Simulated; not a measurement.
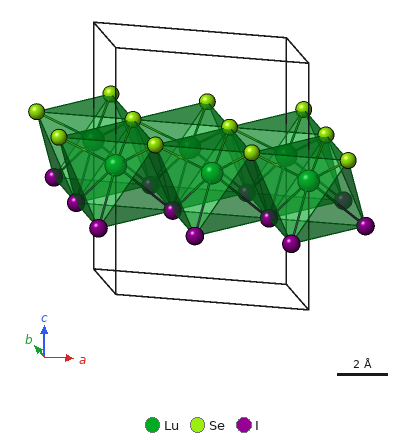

The starting structure (polyhedral view of the 2 × 1 repeat of the cell, with the vacuum cut short, seen slightly off an axis; polyhedra are completed across the faces of the cell). An atom can appear more than once, as a periodic image.

## Geometry relaxation of LuSeI (part 1 of 2)

LuSeI (slab, 3 atoms in the cell), computed with DFT, PBE, dispersion d3bj, plane waves, PAW, no spin polarisation.

### Input file
```yaml
crystal:
  lattice:
    - [4.096348559, 0.0, 0.0]
    - [-2.0481742795, 3.5475419148, 0.0]
    - [0.0, 0.0, 32.0]
  atoms:
    - { symbol: Lu, position: [0.0, 0.0, 0.507475842] }
    - { symbol: Se, position: [0.3333333333, 0.6666666667, 0.5487506943] }
    - { symbol: I, position: [0.6666666667, 0.3333333333, 0.4437734637] }
  periodic: [true, true, false]
basis:
  ecutwfc: 420
kpoints:
  mp_grid: { grid: [6, 6, 1] }
hamiltonian:
  xc: pbe
  dispersion: d3bj
scf:
  occupations: { method: gaussian, width: 0.02 }
  initial_density: { chi_scale: 0.1 }
output:
  forces: true
  eigenvalues: true
  stress: true
relax:
  adjacent_minimum: "off"
  f_tol: 0.005
  max_steps: 80
  cell: { stress_2d_tol: 0.02 }
```

Hardware: 4 threads of Arm Neoverse V1, 24 GiB of memory available, shared host.

Launched with:
```bash
dft run input.yaml --threads 4 --pin off --max-ram 10240MiB --backend cpu --events-out ev --progress --plain --runs-dir out
```

### The program's output
```
Engine: dft, aarch64-unknown-linux-gnu
Pseudopotentials: kind: paw
Pseudopotential: Lu, paw, valence charge 25, recommended cutoff 420 eV (normal), Lu.paw
Pseudopotential: Se, paw, valence charge 16, recommended cutoff 420 eV (normal), Se.paw
Pseudopotential: I, paw, valence charge 17, recommended cutoff 420 eV (normal), I.paw
Functional definition: PBE
  parameter kappa = 0.804
  parameter beta = 0.06672455060314922
  exchange = pbe_x(kappa = kappa, mu = beta*pi^2/3)
  correlation = pbe_c(beta = beta)
Crystal: 3 atoms, lattice volume = 465.023 Å³
Basis set: ecut = 420 eV, 9035 PW (Γ), exchange–correlation on 60×60×432 points (8 copies of the dense FFT grid, shifted against one another)
Bands: 35, of which v1, the nominal top of the filled ones, is band 29 counted from 1 (28 counted from 0)
Symmetry: 6 space group operations
Space group: P3m1 (ITA 156), of the structure as read, at distance tolerance 7.7e-5 Å
k-points: 7 of 36 (time reversal used)
Non-local potential: Lu, projectors of the file, l = 0: 3, l = 1: 2, l = 2: 2, l = 3: 3
Non-local potential: Se, projectors of the file, l = 0: 2, l = 1: 2, l = 2: 3, l = 3: 1
Non-local potential: I, projectors of the file, l = 0: 2, l = 1: 2, l = 2: 2, l = 3: 2
PAW form: soft (Blöchl's): semilocal exchange-correlation on the pseudo side does not see the compensation charge
PAW one-centre angular grid: Lu, 590 points (default); XC on 64 Gauss nodes
PAW one-centre angular grid: Se, 590 points (default); XC on 64 Gauss nodes
PAW one-centre angular grid: I, 590 points (default); XC on 64 Gauss nodes
Initial density: superposition of atomic densities (chi_scale 0.1, normalization cell, long waves kept whole (reshape's long-wave potential 2.67 eV rms))
Initial wavefunctions: pseudopotential atomic-orbital guess
Functional: x = pbe(κ = 0.804, μ = 0.2195149727645171), c = pbe(β = 0.06672455060314922)
SCF iter   1: F=—  HF=-27734.169593 eV  |F-HF|=—  |Δ(HF+E_count)|=         —  Δρ=7.35e-2  dr2=1.83e2  ethr=3.10e-3  ⟨swp⟩=14.7  Hψ=1588  notcnv=0
preconditioner: auto → LDOS  [insulator: Δε(μ)=0.035 eV  Ē_g=11.091 eV  σ=0.020 eV  W_gap=0.77  n_scr=60 (ndim 8)  ℏωp=9.4 eV  f_vac=0.775  D(μ)=5.92/eV (n_scr^D=14)  ε∞_Penn≈1.7  β→1.0]
SCF iter   2: F=—  HF=-27727.554890 eV  |F-HF|=—  |Δ(HF+E_count)|=    6.61e0  Δρ=6.06e-2  dr2=3.43e1  ethr=3.10e-3  ⟨swp⟩=19.0  Hψ=2265  notcnv=0  defer=15
preconditioner: auto → Resta (q_TF=auto, 1.928 Å⁻¹)  ε∞=3.1  [insulator: Δε(μ)=0.118 eV  Ē_g=6.512 eV  σ=0.020 eV  W_gap=1.00  n_scr=60 (ndim 8)  ℏωp=9.4 eV  f_vac=0.784  D(μ)=0.00/eV (n_scr^D=0)  ε∞_Penn≈3.1  vacuum switching on, ρ_ref=3.1e-3 e/Å³  β→0.5]
SCF iter   3: F=—  HF=-27720.677919 eV  |F-HF|=—  |Δ(HF+E_count)|=    6.88e0  Δρ=2.12e-2  dr2=5.97e0  ethr=3.10e-3  ⟨swp⟩=9.4  Hψ=1237  notcnv=0  defer=16
SCF iter   4: F=—  HF=-27720.037398 eV  |F-HF|=—  |Δ(HF+E_count)|=   6.41e-1  Δρ=9.11e-3  dr2=1.01e0  ethr=3.10e-3  ⟨swp⟩=9.7  Hψ=896  notcnv=0  defer=18
SCF iter   5: F=—  HF=-27719.867971 eV  |F-HF|=—  |Δ(HF+E_count)|=   1.69e-1  Δρ=4.56e-3  dr2=3.65e-1  ethr=1.75e-3  ⟨swp⟩=7.4  Hψ=581  notcnv=0  defer=15
SCF iter   6: F=—  HF=-27719.813957 eV  |F-HF|=—  |Δ(HF+E_count)|=   5.40e-2  Δρ=2.06e-3  dr2=6.11e-2  ethr=6.29e-4  ⟨swp⟩=6.4  Hψ=510  notcnv=0  defer=24
SCF iter   7: F=—  HF=-27719.806586 eV  |F-HF|=—  |Δ(HF+E_count)|=   7.37e-3  Δρ=7.22e-4  dr2=2.41e-3  ethr=1.05e-4  ⟨swp⟩=6.9  Hψ=640  notcnv=0  defer=20
SCF iter   8: F=—  HF=-27719.806838 eV  |F-HF|=—  |Δ(HF+E_count)|=   2.53e-4  Δρ=2.26e-4  dr2=4.33e-4  ethr=4.16e-6  ⟨swp⟩=5.1  Hψ=719  notcnv=0  defer=15
SCF iter   9: F=—  HF=-27719.806743 eV  |F-HF|=—  |Δ(HF+E_count)|=   9.56e-5  Δρ=7.70e-5  dr2=1.42e-4  ethr=7.47e-7  ⟨swp⟩=4.0  Hψ=478  notcnv=0  defer=13
SCF iter  10: F=—  HF=-27719.806708 eV  |F-HF|=—  |Δ(HF+E_count)|=   3.45e-5  Δρ=1.86e-5  dr2=2.72e-6  ethr=2.46e-7  ⟨swp⟩=4.6  Hψ=472  notcnv=0  defer=12
SCF iter  11: F=—  HF=-27719.806827 eV  |F-HF|=—  |Δ(HF+E_count)|=   1.18e-4  Δρ=7.69e-6  dr2=2.44e-7  ethr=4.70e-9  ⟨swp⟩=3.6  Hψ=602  notcnv=0  defer=10
iter 12 did not close the SCF: its close was put off until two iterations running show no level that it waits for move by more than its bar (scf_convergence_deferred on its scf_iter line)
SCF iter  12: F=-27719.806827 eV  HF=-27719.806826 eV  |F-HF|=4.71e-8  |Δ(HF+E_count)|=   1.19e-7  Δρ=2.27e-6  dr2=3.28e-8  ethr=1.72e-10  ⟨swp⟩=26.1  Hψ=2297  notcnv=0
iter 13 did not close the SCF: its close was put off until two iterations running show no level that it waits for move by more than its bar (scf_convergence_deferred on its scf_iter line)
SCF iter  13: F=-27719.806827 eV  HF=-27719.806827 eV  |F-HF|=8.44e-9  |Δ(HF+E_count)|=   5.05e-8  Δρ=1.54e-6  dr2=1.29e-8  ethr=5.66e-11  ⟨swp⟩=5.3  Hψ=1228  notcnv=0
SCF iter  14: F=-27719.806827 eV  HF=-27719.806827 eV  |F-HF|=7.13e-10  |Δ(HF+E_count)|=   1.60e-8  Δρ=5.65e-7  dr2=3.11e-9  ethr=2.22e-11  ⟨swp⟩=4.9  Hψ=1140  notcnv=0
SCF 1 converged in 14 iterations: F = -27719.806827 eV  dr2 = 3.11e-9
  greatest PAW one-centre occupation: 1.000 electrons in one spin orbital (limit 2), on the Se atom at site 1 (counted from 0), in its partial waves of l = 2
relax step   1: F+E_penalty+E_count = -27719.80682654 eV  Δ(F+E_penalty+E_count) = +0.000e0 eV  max|allowed force component| = 3.026e-2 eV/Å  Δτ_max = 0.0000 Å  P = -0.019 N/m  Ω = 465.023 Å³  fix = [c, alpha, beta]  reactions: c -0.000 N/m  (14 SCF iters, dr2 threshold 1.00e-7 eV, accepted)
Crystal: 3 atoms, lattice volume = 465.355 Å³
Initial density: handed on by an earlier stage of this run
Initial wavefunctions: those handed on with the density
iter 1 solved again at ethr=2.26e-6 eV; its pass at ethr=3.10e-3 eV (dr2=1.31e-3 eV) is discarded
SCF iter   1: F=—  HF=-27719.806879 eV  |F-HF|=—  |Δ(HF+E_count)|=         —  Δρ=4.67e-4  dr2=1.28e-3  ethr=2.26e-6  ⟨swp⟩=2.9  Hψ=1278  notcnv=0
preconditioner: auto → Resta (q_TF=auto, 1.928 Å⁻¹)  ε∞=2.1  [insulator: Δε(μ)=2.854 eV  Ē_g=8.951 eV  σ=0.020 eV  W_gap=1.00  n_scr=60 (ndim 8)  ℏωp=9.4 eV  f_vac=0.781  D(μ)=0.00/eV (n_scr^D=0)  ε∞_Penn≈2.1  vacuum switching on, ρ_ref=5.8e-3 e/Å³]
SCF iter   2: F=—  HF=-27719.806584 eV  |F-HF|=—  |Δ(HF+E_count)|=   2.95e-4  Δρ=1.38e-4  dr2=2.19e-4  ethr=2.21e-6  ⟨swp⟩=3.7  Hψ=467  notcnv=0
SCF iter   3: F=—  HF=-27719.806553 eV  |F-HF|=—  |Δ(HF+E_count)|=   3.08e-5  Δρ=7.74e-5  dr2=2.17e-5  ethr=3.77e-7  ⟨swp⟩=3.1  Hψ=396  notcnv=0
SCF iter   4: F=—  HF=-27719.806662 eV  |F-HF|=—  |Δ(HF+E_count)|=   1.08e-4  Δρ=4.03e-5  dr2=4.77e-6  ethr=3.74e-8  ⟨swp⟩=2.9  Hψ=457  notcnv=0
SCF iter   5: F=—  HF=-27719.806665 eV  |F-HF|=—  |Δ(HF+E_count)|=   2.74e-6  Δρ=2.04e-5  dr2=1.95e-6  ethr=8.22e-9  ⟨swp⟩=2.9  Hψ=519  notcnv=0
SCF iter   6: F=—  HF=-27719.806665 eV  |F-HF|=—  |Δ(HF+E_count)|=   2.20e-7  Δρ=6.71e-6  dr2=2.56e-7  ethr=3.36e-9  ⟨swp⟩=2.6  Hψ=508  notcnv=0
iter 7 did not close the SCF: its close was put off until two iterations running show no level that it waits for move by more than its bar (scf_convergence_deferred on its scf_iter line)
SCF iter   7: F=-27719.806665 eV  HF=-27719.806665 eV  |F-HF|=2.59e-8  |Δ(HF+E_count)|=   6.15e-8  Δρ=2.04e-6  dr2=1.43e-8  ethr=9.86e-11  ⟨swp⟩=12.4  Hψ=1636  notcnv=0
iter 8 did not close the SCF: its close was put off until two iterations running show no level that it waits for move by more than its bar (scf_convergence_deferred on its scf_iter line)
SCF iter   8: F=-27719.806665 eV  HF=-27719.806665 eV  |F-HF|=1.02e-8  |Δ(HF+E_count)|=   2.19e-8  Δρ=6.44e-7  dr2=2.04e-9  ethr=2.47e-11  ⟨swp⟩=4.1  Hψ=1163  notcnv=0
SCF iter   9: F=-27719.806665 eV  HF=-27719.806665 eV  |F-HF|=2.57e-9  |Δ(HF+E_count)|=   8.15e-9  Δρ=2.07e-7  dr2=1.82e-10  ethr=3.51e-12  ⟨swp⟩=3.3  Hψ=987  notcnv=0
SCF 2 converged in 9 iterations: F = -27719.806665 eV  dr2 = 1.82e-10
relax step   2: F+E_penalty+E_count = -27719.80666490 eV  Δ(F+E_penalty+E_count) = +1.616e-4 eV  max|allowed force component| = 5.453e-2 eV/Å  Δτ_max = 0.0095 Å  P = +0.084 N/m  Ω = 465.355 Å³  energy of the carried Pulay correction = -1.131e-5 eV  fix = [c, alpha, beta]  (9 SCF iters, dr2 threshold 5.72e-8 eV, rejected (line search))
Crystal: 3 atoms, lattice volume = 465.294 Å³
iter 1 solved again at ethr=7.67e-7 eV; its pass at ethr=3.10e-3 eV (dr2=4.45e-4 eV) is discarded
SCF iter   1: F=—  HF=-27719.806891 eV  |F-HF|=—  |Δ(HF+E_count)|=         —  Δρ=2.80e-4  dr2=4.39e-4  ethr=7.67e-7  ⟨swp⟩=3.0  Hψ=1247  notcnv=0
preconditioner: auto → Resta (q_TF=auto, 1.928 Å⁻¹)  ε∞=2.1  [insulator: Δε(μ)=2.839 eV  Ē_g=8.947 eV  σ=0.020 eV  W_gap=1.00  n_scr=60 (ndim 8)  ℏωp=9.4 eV  f_vac=0.781  D(μ)=0.00/eV (n_scr^D=0)  ε∞_Penn≈2.1  vacuum switching on, ρ_ref=5.8e-3 e/Å³]
SCF iter   2: F=—  HF=-27719.806792 eV  |F-HF|=—  |Δ(HF+E_count)|=   9.90e-5  Δρ=8.28e-5  dr2=8.08e-5  ethr=7.57e-7  ⟨swp⟩=3.0  Hψ=454  notcnv=0
SCF iter   3: F=—  HF=-27719.806791 eV  |F-HF|=—  |Δ(HF+E_count)|=   1.96e-7  Δρ=4.71e-5  dr2=8.15e-6  ethr=1.39e-7  ⟨swp⟩=3.0  Hψ=313  notcnv=0
SCF iter   4: F=—  HF=-27719.806800 eV  |F-HF|=—  |Δ(HF+E_count)|=   8.80e-6  Δρ=2.33e-5  dr2=1.57e-6  ethr=1.41e-8  ⟨swp⟩=3.0  Hψ=475  notcnv=0
SCF iter   5: F=—  HF=-27719.806896 eV  |F-HF|=—  |Δ(HF+E_count)|=   9.56e-5  Δρ=1.12e-5  dr2=6.75e-7  ethr=2.70e-9  ⟨swp⟩=2.7  Hψ=463  notcnv=0
SCF iter   6: F=—  HF=-27719.806896 eV  |F-HF|=—  |Δ(HF+E_count)|=   2.03e-7  Δρ=3.18e-6  dr2=2.86e-8  ethr=1.16e-9  ⟨swp⟩=2.7  Hψ=332  notcnv=0
SCF iter   7: F=—  HF=-27719.806896 eV  |F-HF|=—  |Δ(HF+E_count)|=   3.49e-8  Δρ=6.17e-7  dr2=1.83e-9  ethr=4.93e-11  ⟨swp⟩=3.1  Hψ=571  notcnv=0
SCF iter   8: F=—  HF=-27719.806896 eV  |F-HF|=—  |Δ(HF+E_count)|=   3.87e-9  Δρ=3.23e-7  dr2=3.40e-10  ethr=3.16e-12  ⟨swp⟩=3.1  Hψ=548  notcnv=0
SCF iter   9: F=—  HF=-27719.806896 eV  |F-HF|=—  |Δ(HF+E_count)|=   1.20e-9  Δρ=1.45e-7  dr2=6.65e-11  ethr=1.00e-12  ⟨swp⟩=3.0  Hψ=496  notcnv=0
SCF iter  10: F=—  HF=-27719.806896 eV  |F-HF|=—  |Δ(HF+E_count)|=   1.14e-9  Δρ=4.06e-8  dr2=4.95e-12  ethr=1.00e-12  ⟨swp⟩=1.6  Hψ=286  notcnv=0
SCF iter  11: F=-27719.806896 eV  HF=-27719.806896 eV  |F-HF|=8.73e-11  |Δ(HF+E_count)|=  6.18e-11  Δρ=1.12e-8  dr2=3.52e-13  ethr=1.00e-12  ⟨swp⟩=10.6  Hψ=1687  notcnv=0
SCF 3 converged in 11 iterations: F = -27719.806896 eV  dr2 = 3.52e-13
relax step   3: F+E_penalty+E_count = -27719.80689613 eV  Δ(F+E_penalty+E_count) = -6.959e-5 eV  max|allowed force component| = 4.822e-4 eV/Å  Δτ_max = 0.0037 Å  P = +0.008 N/m  Ω = 465.294 Å³  energy of the carried Pulay correction = -9.243e-6 eV  fix = [c, alpha, beta]  reactions: c +0.000 N/m  (11 SCF iters, accepted)
Initial wavefunctions: pseudopotential atomic-orbital guess (no wavefunctions were taken with the density)
iter 1 solved again at ethr=1.33e-6 eV; its pass at ethr=3.10e-3 eV (dr2=7.73e-4 eV) is discarded
```

The run behind this (3 atoms in its input) needed 21 s of wall time on 4 threads of Arm Neoverse V1. The machine was shared with other jobs. The program was a development build.
